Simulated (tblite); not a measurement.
**GFN2-xTB run of C2H4OSe (SMILES C1OC[Se]1)**

Aim: the vertical ionisation energy of C2H4OSe at GFN2-xTB, from 2 runs. 

Program for the calculation: tblite 0.8.0.

18 further runs of the same task are left out: 18 set aside as unsound or not needed.

## Step 1: Starting point

C2H4OSe: 8 atoms, total charge 0, spin state singlet. As SMILES, `C1OC[Se]1`. The shape comes from GFN2-xTB, which is rough for such elements, and wasn't checked as a minimum.

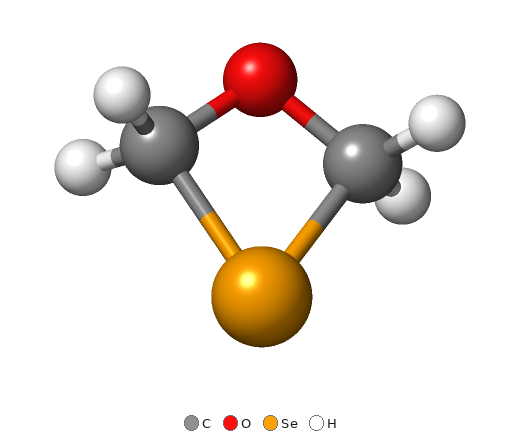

Viewed from a chosen angle; carbon grey, oxygen red, selenium orange, hydrogen white.

## Step 2: Energy and gradient at GFN2-xTB

The input, input.xyz:

```xyz
8
start geometry
C     -0.488760     0.952420    -0.238290
O      0.491080     0.456370     0.639640
C      0.537160    -0.907310     0.301480
Se    -0.883230    -0.800800    -1.081720
H     -0.081160     1.680700    -0.947410
H     -1.348070     1.371220     0.295060
H      1.507980    -1.200430    -0.111750
H      0.265010    -1.552170     1.143000
```

The input, xtb_job.py:

```python
# GFN2-xTB energy and gradient
import json
import numpy as np
from tblite.interface import Calculator
from tblite.interface import symbols_to_numbers

symbols = list(map(str, np.loadtxt("input.xyz", skiprows=2, usecols=0, dtype=str, ndmin=1)))
numbers = np.array(symbols_to_numbers(symbols))
positions = np.loadtxt("input.xyz", skiprows=2, usecols=(1, 2, 3), ndmin=2) / 0.5291772

tb = Calculator("GFN2-xTB", numbers, positions, charge=0, uhf=0)
tb.set("verbosity", 0)
tb.set("accuracy", 0.1)
tb.add("spin-polarization", 1.0)
wfn = tb.singlepoint()

print(f"Total energy: {wfn.get('energy') * 2625.4996:.8f} kJ/mol")
eps = np.atleast_2d(wfn.get("orbital-energies")) * 27.211386
occ = np.atleast_2d(wfn.get("orbital-occupations"))
filled = occ.sum(axis=0) if eps.shape[0] == 1 else occ[0]
homo = np.nonzero(filled > 0.5)[0].max()
print(f"HOMO {eps[0, homo]:.4f} eV")
if homo + 1 < eps.shape[1]:
    print(f"LUMO {eps[0, homo + 1]:.4f} eV, gap {eps[0, homo + 1] - eps[0, homo]:.4f} eV")
mu = wfn.get("dipole") * 2.541746
print(f"dipole: {np.linalg.norm(mu):.4f} D, components " + " ".join(f"{c:.4f}" for c in mu))
q = wfn.get("charges")
g = wfn.get("gradient")
print("atom     charge      dE/dx        dE/dy        dE/dz   (Eh/bohr)")
for i, s in enumerate(symbols):
    print(f"{s:<2}{i + 1:<3} {q[i]:9.4f} {g[i, 0]:12.7f} {g[i, 1]:12.7f} {g[i, 2]:12.7f}")
print(f"gradient norm {np.linalg.norm(g):.6f} Eh/bohr")
out = {k: np.asarray(wfn.get(k)).tolist() for k in ("energy", "gradient", "charges", "dipole", "orbital-energies", "orbital-occupations")}
out.update(symbols=symbols, positions=(positions * 0.529177210903).tolist())
json.dump(out, open("results.json", "w"))
```

Run with:

```console
$ python xtb_job.py
```

What it wrote:

```text
Total energy: -35484.23407567 kJ/mol
HOMO -10.2901 eV
LUMO -7.5696 eV, gap 2.7205 eV
dipole: 0.5254 D, components 0.3193 0.2694 0.3186
atom     charge      dE/dx        dE/dy        dE/dz   (Eh/bohr)
C 1      0.1110   -0.0001006    0.0000002   -0.0000010
O 2     -0.3130    0.0002007   -0.0000145    0.0000090
C 3      0.1111   -0.0000227    0.0000287    0.0001871
Se4     -0.1222   -0.0000761    0.0000016   -0.0000822
H 5      0.0529    0.0000294    0.0000431   -0.0000370
H 6      0.0537    0.0000015   -0.0001089    0.0000031
H 7      0.0529   -0.0000109    0.0000093    0.0000171
H 8      0.0537   -0.0000213    0.0000405   -0.0000961
gradient norm 0.000357 Eh/bohr
```

Run time: 0.62 s. Hardware: 1 thread of Intel Xeon at 2.50GHz (Skylake/Cascade Lake), shared host.

## Step 3: The doublet cation at the same level

The input, job.py:

```python
import json
import numpy as np
from ase import Atoms
from tblite.ase import TBLite
from ase.units import Debye

atoms = Atoms(
    symbols=["C", "O", "C", "Se", "H", "H", "H", "H"],
    positions=[
        [-0.488760, 0.952420, -0.238290],
        [0.491080, 0.456370, 0.639640],
        [0.537160, -0.907310, 0.301480],
        [-0.883230, -0.800800, -1.081720],
        [-0.081160, 1.680700, -0.947410],
        [-1.348070, 1.371220, 0.295060],
        [1.507980, -1.200430, -0.111750],
        [0.265010, -1.552170, 1.143000],
    ],
)
start = atoms.get_positions()

atoms.calc = TBLite(
    method="GFN2-xTB",
    charge=1,
    multiplicity=2,
    accuracy=0.1,
    spin_polarization=1.0,
)
print(f"Potential energy: {atoms.get_potential_energy():.6f} eV")
print(f"Dipole: {np.linalg.norm(atoms.get_dipole_moment()) / Debye:.4f} D")
for a, q in zip(atoms, atoms.get_charges()):
    print(f"{a.symbol}{a.index + 1} {q:+.4f}")
print("Forces (eV/angstrom):")
for a, F in zip(atoms, atoms.get_forces()):
    print(f"{a.symbol:<2} {F[0]:11.6f} {F[1]:11.6f} {F[2]:11.6f}")
json.dump(dict(energy=atoms.get_potential_energy(), forces=atoms.get_forces().tolist(), dipole=atoms.get_dipole_moment().tolist(), charges=atoms.get_charges().tolist(),
               symbols=atoms.get_chemical_symbols(), start=start.tolist(), final=atoms.positions.tolist()), open("results.json", "w"))
```

Run with:

```console
$ python job.py
```

What it wrote:

```text
------------------------------------------------------------
  cycle        total energy    energy error   density error
------------------------------------------------------------
      1     -12.85070696042  -1.2938062E+01   2.5961100E-01
      2     -12.98626475944  -1.3555780E-01   8.6061470E-02
      3     -13.00590164730  -1.9636888E-02   9.8928007E-02
      4     -13.02730193359  -2.1400286E-02   2.1117646E-02
      5     -13.02967864593  -2.3767123E-03   1.8116555E-02
      6     -13.02934737395   3.3127198E-04   1.6394857E-02
      7     -13.02976107591  -4.1370196E-04   3.1740246E-03
      8     -13.02978536879  -2.4292883E-05   1.4055220E-03
      9     -13.02978568030  -3.1150723E-07   1.0110844E-03
     10     -13.02978710002  -1.4197211E-06   1.2691208E-04
     11     -13.02978712076  -2.0741512E-08   1.6043509E-05
     12     -13.02978712100  -2.4399860E-10   1.3522907E-05
     13     -13.02978712093   7.3235640E-11   1.5042293E-05
     14     -13.02978712118  -2.5269919E-10   4.7454226E-06
     15     -13.02978712121  -2.4334312E-11   3.2912069E-07
------------------------------------------------------------

 total:                                   0.019 sec
Potential energy: -354.558567 eV
Dipole: 3.9421 D
C1 +0.0380
O2 -0.2021
C3 +0.0381
Se4 +0.4950
H5 +0.1578
H6 +0.1578
H7 +0.1577
H8 +0.1578
Forces (eV/angstrom):
C     0.331228   -0.616314    0.207316
O    -0.260990   -0.245479   -0.371752
C    -0.354157    0.615965   -0.158879
Se    0.153277    0.127298    0.158650
H     0.005606    0.108673   -0.000772
H    -0.029552    0.112056    0.036207
H     0.093115   -0.044654    0.041225
H     0.061474   -0.057545    0.088006
```

Run time: 0.54 s. Hardware: 1 thread of Intel Xeon at 2.50GHz (Skylake/Cascade Lake), shared host.

## Step 4: Results

Level: GFN2-xTB.

| quantity | value |
| --- | --- |
| singlet C2H4OSe: total energy | -13.51523 Eh |
| singlet C2H4OSe: dipole moment | 0.53 D |
| singlet C2H4OSe: HOMO energy | -10.29 eV |
| singlet C2H4OSe: LUMO energy | -7.57 eV |
| singlet C2H4OSe: HOMO–LUMO gap | 2.72 eV |
| singlet C2H4OSe: largest force on an atom | 0.010 eV/Å |
| doublet cation: total energy | -13.02979 Eh |
| doublet cation: largest force on an atom | 0.730 eV/Å |
| vertical ionisation energy (to the doublet cation) | 13.210 eV |

In words: The vertical ionisation energy comes to 13.21 eV (305 kcal/mol). No empirical shift is applied, and without it xTB methods put this difference several eV too high.
